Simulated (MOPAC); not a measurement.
**PM6-ORG run of C4H4N2 (pyrimidine)**

Aim: the vertical ionisation energy of C4H4N2 (pyrimidine) at PM6-ORG, from 2 runs. 

The calculation is run with MOPAC 23.2.5.

3 further runs of the same task are left out: 3 set aside as unsound or not needed.

### Step 1. Starting point

C4H4N2 has 10 atoms, charge 0, and is taken as a singlet. SMILES: `c1cncnc1`. Geometry: optimised at PM6-ORG.

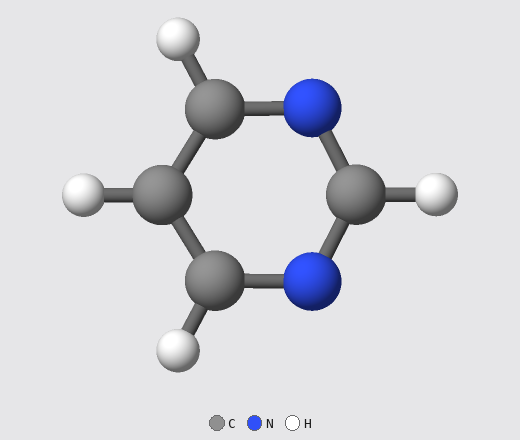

Viewed from a chosen angle; carbon grey, nitrogen blue, hydrogen white.

### Step 2. Vibrational wavenumbers at PM6-ORG

File c4h4n2.mop:

```
FORCE THERMO(200,600,200) PM6-ORG THREADS=1 AUX(PRECISION=6)
C4H4N2

C      0.715901 +1    -0.371085 +1    -0.814892 +1
C     -0.143815 +1    -1.252366 +1    -0.154515 +1
N     -0.994536 +1    -0.840034 +1     0.799133 +1
C     -0.973092 +1     0.477685 +1     1.086416 +1
N     -0.186365 +1     1.410864 +1     0.512206 +1
C      0.654682 +1     0.973022 +1    -0.438552 +1
H      1.398706 +1    -0.714290 +1    -1.583996 +1
H     -0.147013 +1    -2.320867 +1    -0.401518 +1
H     -1.670361 +1     0.828023 +1     1.870820 +1
H      1.302198 +1     1.717561 +1    -0.917255 +1
```

Command:

```console
mopac c4h4n2.mop
```

c4h4n2.out (excerpt; [...] marks lines left out):

```text
MOPAC v23.2.5
PM6-ORG CALCULATION RESULTS
[...]
           Empirical Formula: C4 H4 N2  =    10 atoms
      MOLECULAR POINT GROUP   :   C2v
[...]
 DIPOLE           X         Y         Z       TOTAL
 POINT-CHG.    -0.697    -1.135     0.001     1.332
 HYBRID        -0.407    -0.663     0.000     0.778
 SUM           -1.104    -1.798     0.001     2.110
          GRADIENT NORM =   0.13033
[...]
          ZERO POINT ENERGY      46.278 KCAL/MOL
[...]
 FREQUENCY           330.75         C  1 -- C  2         +16.7% (109.2%)      0.0%
[...]
 FREQUENCY           373.31         N  5 -- C  6         +22.2% ( 99.1%)      0.0%
[...]
 FREQUENCY          2863.54         C  4 -- H  9         +94.2% ( 99.7%)    100.0%
[...]
 FREQUENCY          2893.08         C  6 -- H 10         +48.0% ( 70.7%)    100.0%
[...]
 FREQUENCY          2895.11         C  2 -- H  8         +46.9% ( 69.9%)    100.0%
[...]
 FREQUENCY          2946.57         C  1 -- H  7         +95.6% ( 99.2%)    100.0%
[...]
   TEMP. (K)   PARTITION FUNCTION   H.O.F.    ENTHALPY  HEAT CAPACITY ENTROPY
                                   KCAL/MOL   CAL/MOLE    CAL/K/MOL  CAL/K/MOL
 298.00  VIB.     0.1873D+01                   942.3194     9.8018     4.4096
         ROT.     0.4065D+05                   888.2803     2.9808    24.0707
         INT.     0.7616D+05                  1830.5997    12.7826    28.4803
         TRA.     0.6929D+27                  1480.4672     4.9680    39.0539
         TOT.                       41.562    3311.0669    17.7506    67.5342
 200.00  VIB.     0.1230D+01                   252.6288     4.4419     1.6741
         ROT.     0.2235D+05                   596.1613     2.9808    22.8821
[...]
           FORCE CONSTANT IN CARTESIAN COORDINATES (Millidynes/A)
    ATOM   CHEMICAL       X               Y               Z
   NUMBER   SYMBOL  FORCE CONSTANT  FORCE CONSTANT  FORCE CONSTANT
      1       C       10.895491       10.999255        2.140274
      2       C       11.048382       11.309466        2.418035
      3       N        7.955334       11.376659        1.212057
      4       C       10.948716       10.958230        2.532115
      5       N       10.529500        8.802493        1.212057
      6       C       11.062302       11.295546        2.418035
      7       H        1.849948        3.682761        0.386835
      8       H        1.757817        3.674518        0.392735
      9       H        1.845057        3.529323        0.385449
     10       H        4.625792        0.806543        0.392735
[...]
 * JOB ENDED NORMALLY *
[...]
```

Wall time 0.12 s (1 thread of Intel Xeon Platinum 8375C at 2.90GHz (Ice Lake), shared host).

### Step 3. The doublet cation: a single-point energy at PM6-ORG

File calc.mop:

```
PM6-ORG DOUBLET DISP 1SCF CHARGE=1 UHF THREADS=1 AUX(PRECISION=6)


C      0.715901 1    -0.371085 1    -0.814892 1
C     -0.143815 1    -1.252366 1    -0.154515 1
N     -0.994536 1    -0.840034 1     0.799133 1
C     -0.973092 1     0.477685 1     1.086416 1
N     -0.186365 1     1.410864 1     0.512206 1
C      0.654682 1     0.973022 1    -0.438552 1
H      1.398706 1    -0.714290 1    -1.583996 1
H     -0.147013 1    -2.320867 1    -0.401518 1
H     -1.670361 1     0.828023 1     1.870820 1
H      1.302198 1     1.717561 1    -0.917255 1
```

Command:

```console
mopac calc.mop
```

calc.out (excerpt; [...] marks lines left out):

```text
MOPAC v23.2.5
PM6-ORG CALCULATION RESULTS
[...]
           Empirical Formula: C4 H4 N2  =    10 atoms
      MOLECULAR POINT GROUP   :   C2v
[...]
     SCF FIELD WAS ACHIEVED
[...]
                              SUM =        264.33892 KCAL/MOL = FINAL HEAT OF FORMATION
          TOTAL ENERGY            =       -881.52106 EV
          ELECTRONIC ENERGY       =      -3284.62647 EV
          CORE-CORE REPULSION     =       2403.10542 EV
          COSMO AREA              =        111.41 SQUARE ANGSTROMS
          COSMO VOLUME            =         98.86 CUBIC ANGSTROMS
          IONIZATION POTENTIAL    =         16.582427 EV
          ALPHA SOMO LUMO (EV)    =        -16.823 -6.194
          BETA  SOMO LUMO (EV)    =        -16.582 -9.315
          NO. OF ALPHA ELECTRONS  =         15
          NO. OF BETA  ELECTRONS  =         14
          MOLECULAR WEIGHT        =         80.0890         POINT GROUP:  C2v
[...]
              NET ATOMIC CHARGES AND DIPOLE CONTRIBUTIONS
  ATOM NO.   TYPE          CHARGE      No. of ELECS.   s-Pop       p-Pop
    1          C          -0.058502        4.0585     1.05597     3.00254
    2          C           0.098684        3.9013     1.05858     2.84274
    3          N           0.024512        4.9755     1.74594     3.22955
    4          C           0.201051        3.7989     1.13085     2.66810
    5          N           0.024546        4.9755     1.74593     3.22953
    6          C           0.098677        3.9013     1.05857     2.84275
    7          H           0.143583        0.8564     0.85642
    8          H           0.156276        0.8437     0.84372
    9          H           0.154882        0.8451     0.84512
   10          H           0.156291        0.8437     0.84371
 DIPOLE           X         Y         Z       TOTAL
 POINT-CHG.     0.307    -0.154    -0.347     0.488
 HYBRID         0.099    -0.050    -0.112     0.158
 SUM            0.407    -0.204    -0.458     0.646
[...]
                    (S**2)  =    0.974710
[...]
 * JOB ENDED NORMALLY *
[...]
```

Wall time 0.04 s (1 thread of Intel Xeon Platinum 8375C at 2.90GHz (Ice Lake), shared host).

### Step 4. Outcome

Level: PM6-ORG.

| quantity | value |
| --- | --- |
| run 2, PM6-ORG: heat of formation | 41.6 kcal/mol |
| run 2, PM6-ORG: lowest harmonic wavenumber | 331 cm⁻¹ |
| run 2, PM6-ORG: highest harmonic wavenumber | 2947 cm⁻¹ |
| run 2, PM6-ORG: zero-point energy | 193.6 kJ/mol |
| doublet cation: total energy | -32.39530 Eh |
| doublet cation: HOMO energy (over α and β) | -16.58 eV |
| doublet cation: LUMO energy (over α and β) | -9.31 eV |
| doublet cation: dispersion energy | -71.65 kJ/mol |
| doublet cation: heat of formation | 264.3 kcal/mol |
| doublet cation: ⟨S²⟩ | 0.975 |
| vertical ionisation energy (to the doublet cation) | 9.661 eV |

What this shows: Removing an electron at fixed nuclei costs 9.66 eV (932 kJ/mol). All 24 modes (run 2, PM6-ORG) are real, so the shape is a minimum at this level. ⟨S²⟩ (doublet cation) is 0.97 where a pure doublet has 0.75: the reference is spin-contaminated.
